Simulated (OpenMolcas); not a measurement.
**C6HF5: single-point calculation (part 2 of 2)**

Continued. System: C6HF5 (pentafluorobenzene), SMILES Fc1cc(F)c(F)c(F)c1F. Method: CASPT2/ANO-S-VDZ (OpenMolcas 26.06). The geometry comes from this level: GFN2-xTB.

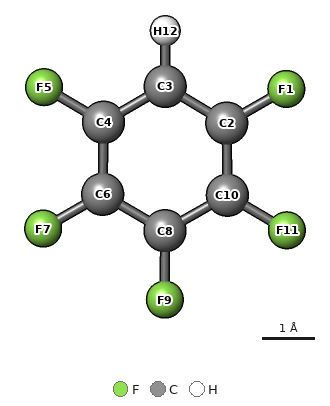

**Figure 1.** The structure as given in the input (ball-and-stick view, seen on its broad side; atoms are numbered from 1 in the order of the input).

What the program printed, continued
```
      Number of CSFs                           175
      Number of spin combinations              210
      Number of determinants                   400
      Number of root(s) required                 1
      Root chosen for geometry opt.              1
      CI root used                               1

      highest root included in the CI            1
      max. size of the explicit Hamiltonian    175
--

++    Optimization specifications:
      ----------------------------

      RASSCF algorithm: LK RI/DF
      Maximum number of macro iterations       200
      Maximum number of SX iterations          100
      Threshold for RASSCF energy            1.000E-08
      Threshold for max MO rotation          1.000E-01
      Threshold for max BLB element          1.000E-04
      Level shift parameter                  5.000E-01
      Make Quasi-Newton update
--

      The MO-coefficients are taken from the file:
      step2.RasOrb
      Title: RASSCF average (pseudo-natural) orbitals

      Total molecular charge    0.00

      ************************************************************************************************************************
      *                                            Wave function control section                                             *
      ************************************************************************************************************************

                                         RASSCF iterations: Energy and convergence statistics
                                         ----------------------------------------------------

          iter iter root      energy       change     param      element    value   shift minimum  type update hh:mm:ss
 Nr of preliminary CI iterations:   1
        1   1    4    1  -724.85088947    0.00E+00  -5.53E-05   15  97 1 -4.76E-06   0.03   0.00    SX    NO    0:00:00
        2   1    4    1  -724.85088947   -2.14E-09   5.84E-05   30  90 1 -2.57E-06   0.03   0.00    SX    NO    0:00:00
        3   1    4    1  -724.85088947   -7.96E-10  -6.18E-05   37  40 1  1.82E-06   0.03   0.00    SX    NO    0:00:00
        4   1    4    1  -724.85088947   -4.39E-10   6.53E-05   37  40 1  1.93E-06   0.03   0.00    SX    NO    0:00:00
      Convergence after  4 iterations
        5   1    4    1  -724.85088948   -1.35E-09   6.53E-05   37  40 1  2.04E-06   0.03   0.00    SX    NO    0:00:00

      ************************************************************************************************************************
                                                      Wave function printout:
                       occupation of active orbitals, and spin coupling of open shells (u,d: Spin up or down)
      ************************************************************************************************************************

      Note: transformation to natural orbitals
      has been made, which may change the order of the CSFs.

      printout of CI-coefficients larger than  0.05 for root  1
      energy=    -724.850889
      conf/sym  111111     Coeff  Weight
             1  222000  -0.98447 0.96919
            13  220020   0.06447 0.00416
            24  u2dud0   0.09402 0.00884
            34  202002   0.06406 0.00410
            41  022200   0.05956 0.00355
            43  022020   0.05000 0.00250

      Natural orbitals and occupation numbers for root  1
      sym 1:   1.974774   1.989379   1.973614   0.024851   0.027009   0.010373

      ************************************************************************************************************************
      *                                                    Final results                                                     *
      ************************************************************************************************************************

++    Final optimization conditions:
      ------------------------------

      Average CI energy                            -724.85088948
      RASSCF energy for state  1                   -724.85088948
      Super-CI energy                                -0.00000000
      RASSCF energy change                           -0.00000000
      Max change in MO coefficients               5.495E-05
      Max non-diagonal density matrix element     6.530E-05
      Maximum BLB matrix element                  2.038E-06
      (orbital pair  37,  40 in symmetry   1)
      Norm of electronic gradient            6.574E-06
--

      Final state energy(ies):
      ------------------------

::    RASSCF root number  1 Total energy:   -724.85088948
      Von Neumann Entropy (Root   1) =  0.24653

      Mulliken population analysis for root number:  1
      -----------------------------------------------

++    Molecular charges:
      ------------------

      Mulliken charges per centre
      ---------------------------

                F1      C2      C3      C4      F5      C6      F7      C8      F9      C10     F11     H12
      Total    9.2907  5.6900  6.1830  5.7027  9.2915  5.7292  9.3171  5.6887  9.3116  5.7332  9.3170  0.7452

      N-E     -0.2907  0.3100 -0.1830  0.2973 -0.2915  0.2708 -0.3171  0.3113 -0.3116  0.2668 -0.3170  0.2548

      Total electronic charge=   82.000000

      Total            charge=   -0.000000
--

      Expectation values of various properties for root number:  1
      -----------------------------------------------------------

++    Molecular properties:
      ---------------------

      Charge (e):
                      =   -0.0000
      Dipole Moment (debye):
      Origin of the operator (angstrom)=   -0.2355   -0.0585    0.1239
                   X=  2.2535E+00               Y=  5.4297E-01               Z= -1.1769E+00           Total=  2.5996E+00
      Quadrupole Moment (debye*angstrom):
      Origin of the operator (angstrom)=   -0.2355   -0.0585    0.1239
                  XX= -6.6852E+01              XY=  4.7850E+00              XZ=  8.6203E-01              YY= -7.4136E+01
                  YZ=  5.3711E+00              ZZ= -6.1971E+01
      In traceless form (debye*angstrom)
                  XX=  1.2014E+00              XY=  7.1775E+00              XZ=  1.2930E+00              YY= -9.7245E+00
                  YZ=  8.0566E+00              ZZ=  8.5231E+00
--

      LoProp population analysis for root number:  1
      -----------------------------------------------

++    LoProp analysis:
      ----------------

++    Static properties:
      ------------------

      LoProp Charges per center

                   F1       C2       C3       C4       F5       C6       F7       C8       F9       C10
      Nuclear      9.0000   6.0000   6.0000   6.0000   9.0000   6.0000   9.0000   6.0000   9.0000   6.0000
      Electronic  -9.2577  -5.7197  -6.1620  -5.7214  -9.2586  -5.7568  -9.2740  -5.7292  -9.2687  -5.7575

      Total       -0.2577   0.2803  -0.1620   0.2786  -0.2586   0.2432  -0.2740   0.2708  -0.2687   0.2425

                   F11      H12
      Nuclear      9.0000   1.0000
      Electronic  -9.2740  -0.8203

      Total       -0.2740   0.1797
--

      Natural Bond Order analysis for root number:  1

++    Natural Bond Order analysis
      ---------------------------
      Based on LoProp computed density
      -------------------------------------------------------------------------------------
      Atom A       Atom B       Bond Order
      -------------------------------------------------------------------------------------
      NBO located      1.000 non-bonded electrons on atom F1
      NBO located      1.019 non-bonded electrons on atom F1
      NBO located      0.960 non-bonded electrons on atom F1
      NBO located      1.000 non-bonded electrons on atom C2
      NBO located      1.001 non-bonded electrons on atom C3
      NBO located      1.000 non-bonded electrons on atom C4
      NBO located      1.000 non-bonded electrons on atom F5
      NBO located      1.015 non-bonded electrons on atom F5
      NBO located      0.977 non-bonded electrons on atom F5
      NBO located      0.999 non-bonded electrons on atom C6
      NBO located      1.000 non-bonded electrons on atom F7
      NBO located      0.960 non-bonded electrons on atom F7
      NBO located      1.000 non-bonded electrons on atom C8
      NBO located      1.020 non-bonded electrons on atom F9
      NBO located      1.000 non-bonded electrons on atom F9
      NBO located      0.991 non-bonded electrons on atom F9
      NBO located      0.999 non-bonded electrons on atom C10
      NBO located      1.000 non-bonded electrons on atom F11
      NBO located      1.020 non-bonded electrons on atom F11
      NBO located      0.977 non-bonded electrons on atom F11
      The remaining   23.753 electrons are to be considered as diffuse
--

--

      Average orbitals are written to the RASORB file
      Natural orbitals for root   1 are written to the RASORB.1 file
      Spin density orbitals for root   1 are written to the SPDORB.1 file

--- Stop Module: rasscf /rc=_RC_ALL_IS_WELL_ ---
--- Module rasscf spent 2 seconds ---

--- Start Module: caspt2 ---

                                              &CASPT2

                       available to each process: 1.9 GB of memory, 1 thread

++    Wave function specifications:
      -----------------------------

      Number of closed shell electrons          54
      Number of electrons in active shells       6
      Max number of holes in RAS1 space          0
      Max number of electrons in RAS3 space      0
      Number of inactive orbitals               27
      Number of active orbitals                  6
      Number of secondary orbitals              57
      Spin quantum number                      0.0
      State symmetry                             1
      Number of CSFs                           175
      Number of CASSCF root(s) available         1
      CASPT2 state passed to geometry opt.       1
      A file JOBMIX will be created
      This is a CASSCF or RASSCF reference function
--

++    Orbital specifications:
      -----------------------

      Symmetry species                           1
                                                 a
      Frozen orbitals                           11
      Inactive orbitals                         27
      Active orbitals                            6
      Secondary orbitals                        57
      Deleted orbitals                           0
      Number of basis functions                101
--

++    CASPT2 specifications:
      ----------------------

      Type of calculation                        SS-CASPT2
      Fock operator                              state-specific
      IPEA shift                                 0.25
      Real shift                                 0.00
      Imaginary shift                            0.20
      The input orbitals will be transformed to quasi-canonical
--

--------------------------------------------------------------------------------
 Estimated memory requirements:
  POLY3 :                   262414
  RHS:                     1532068
  SIGMA :                  1499668
  PRPCTL:                        0
 Available workspace:    232479041

++ CASPT2 computation for group   1

********************************************************************************
 Multi-State initialization phase begins for group   1
--------------------------------------------------------------------------------
********************************************************************************
 Compute H0 matrices for state    1
--------------------------------------------------------------------------------
--------------------------------------------------------------------------------
 H0 matrices have been computed.

********************************************************************************
  CASPT2 EQUATION SOLUTION
--------------------------------------------------------------------------------

  Total nr of CASPT2 parameters:
   Before reduction:     2161494
   After  reduction:     2157939

 Variance of |WF0>:       3.4102457891

 The contributions to the second order correlation energy in atomic units.
-----------------------------------------------------------------------------------------------------------------------------
  IT.      VJTU        VJTI        ATVX        AIVX        VJAI        BVAT        BJAT        BJAI        TOTAL       RNORM
-----------------------------------------------------------------------------------------------------------------------------
   1    -0.001276   -0.003490   -0.002485   -0.106587   -0.014330   -0.004200   -0.042387   -0.829426   -1.004182    0.017844
   2    -0.001308   -0.003591   -0.002532   -0.108368   -0.014591   -0.004277   -0.042873   -0.830449   -1.007990    0.002050
   3    -0.001310   -0.003595   -0.002535   -0.108395   -0.014580   -0.004279   -0.042848   -0.830421   -1.007963    0.000366
   4    -0.001310   -0.003596   -0.002535   -0.108387   -0.014577   -0.004278   -0.042839   -0.830394   -1.007916    0.000055
   5    -0.001310   -0.003596   -0.002535   -0.108387   -0.014577   -0.004278   -0.042840   -0.830393   -1.007916    0.000011
   6    -0.001310   -0.003596   -0.002535   -0.108387   -0.014578   -0.004278   -0.042840   -0.830394   -1.007918    0.000002
-----------------------------------------------------------------------------------------------------------------------------

  FINAL CASPT2 RESULT:

      Reference energy:        -724.8508894758
      E2 (Non-variational):      -1.0079174935
      Shift correction:          -0.0057612697
      E2 (Variational):          -1.0136787632
      Total energy:            -725.8645682389
      Residual norm:              0.0000003765
      Reference weight:           0.74167

      Contributions to the CASPT2 correlation energy
      Active & Virtual Only:         -0.0068127243
      One Inactive Excited:          -0.1525371347
      Two Inactive Excited:          -0.8485676345

++ Denominators, etc.
--------------------------------------------------------------------------------------------------------------
 Report on small energy denominators, large coefficients, and large energy contributions.
CASE  SYMM ACTIVE-MIX  NON-ACTIVE INDICES          DENOMINATOR     RHS VALUE       COEFFICIENT     CONTRIBUTION
BJAIP    1  Se1.045 In1.036 Se1.045 In1.036         1.24978428      0.03316785     -0.02587622     -0.00085826
BJAIP    1  Se1.046 In1.036 Se1.046 In1.036         1.27942382      0.03477580     -0.02653249     -0.00092269
BJAIP    1  Se1.045 In1.036 Se1.054 In1.037         1.34090657      0.04539187     -0.03311494     -0.00150315
BJAIP    1  Se1.045 In1.036 Se1.056 In1.037         1.38310904     -0.04483718      0.03175373     -0.00142375
BJAIP    1  Se1.045 In1.037 Se1.045 In1.037         0.95903253      0.06529887     -0.06525062     -0.00426079
BJAIP    1  Se1.046 In1.037 Se1.046 In1.037         0.98867207      0.04292003     -0.04170519     -0.00178999
BJAIP    1  Se1.045 In1.037 Se1.063 In1.037         1.42815632     -0.04061486      0.02789168     -0.00113282
BJAIP    1  Se1.046 In1.036 Se1.054 In1.038         1.34591804      0.06247944     -0.04541856     -0.00283773
BJAIP    1  Se1.045 In1.037 Se1.046 In1.038         0.96404400      0.02580615     -0.02566409     -0.00066229
BJAIP    1  Se1.045 In1.038 Se1.045 In1.038         0.93941593      0.04302264     -0.04381150     -0.00188489
BJAIP    1  Se1.046 In1.038 Se1.046 In1.038         0.96905547      0.06883187     -0.06812801     -0.00468938
BJAIP    1  Se1.054 In1.038 Se1.054 In1.038         1.41241226      0.04003537     -0.02778822     -0.00111251
BJAIP    1  Se1.046 In1.038 Se1.062 In1.038         1.42183144      0.03691140     -0.02545679     -0.00093965
BJAIM    1  Se1.045 In1.037 Se1.045 In1.038         0.96404400     -0.08890621      0.08841690     -0.00786081
--

   (Skipping property calculation,
    use PROP keyword to activate)
--

  Total CASPT2 energies:
::    CASPT2 Root  1     Total energy:   -725.86456824

  A NEW JOBIPH FILE NAMED 'JOBMIX' IS PREPARED.
********************************************************************************
--- Stop Module: caspt2 /rc=_RC_ALL_IS_WELL_ ---
--- Module caspt2 spent 3 seconds ---

.##################.
.# Happy landing! #.
.##################.

    Timing: Wall=7.20 User=6.54 System=0.66
```

This output came from the following input.

Input file
```
* C6HF5 CASPT2

&GATEWAY
  Coord
  12
  bohr
  F      3.89272243    -3.36998639     0.05092812
  C      1.99887671    -1.70887933     0.01560914
  C      2.31470663     0.57496807    -1.21738047
  C      0.34156800     2.29006460    -1.24706806
  F      0.63390863     4.49386321    -2.43198304
  C     -1.94305420     1.74924388    -0.05826026
  F     -3.83763692     3.40853681    -0.09187848
  C     -2.23836170    -0.55624088     1.17784740
  F     -4.41396559    -1.09503960     2.32071596
  C     -0.26594116    -2.29796366     1.22027175
  F     -0.55797943    -4.50142212     2.40461980
  H      4.07515659     1.01285541    -2.14340296
  Basis=ANO-S-VDZ
  Group=NoSym
  RICD

&SEWARD

&RASSCF
  FileOrb=$CurrDir/step2.RasOrb
  Spin=1
  Nactel=6 0 0
  Inactive=38
  Ras2=6
  OrbListing=Nothing
  OrbAppear=Compact

&CASPT2
  Imaginary=0.2
```

Launch command:
```bash
export MOLCAS_MEM=1860
pymolcas step3.input > step3.log
```

Key numbers

- outcome: converged
- total energy: −725.864568 hartree
- CASSCF energy: −724.850889 hartree
- basis functions: 101
- hardware: 1 thread of Arm Neoverse V2, 24 GiB of memory available, shared host
- wall time: 7.5 s
- peak memory: 0.084 GiB
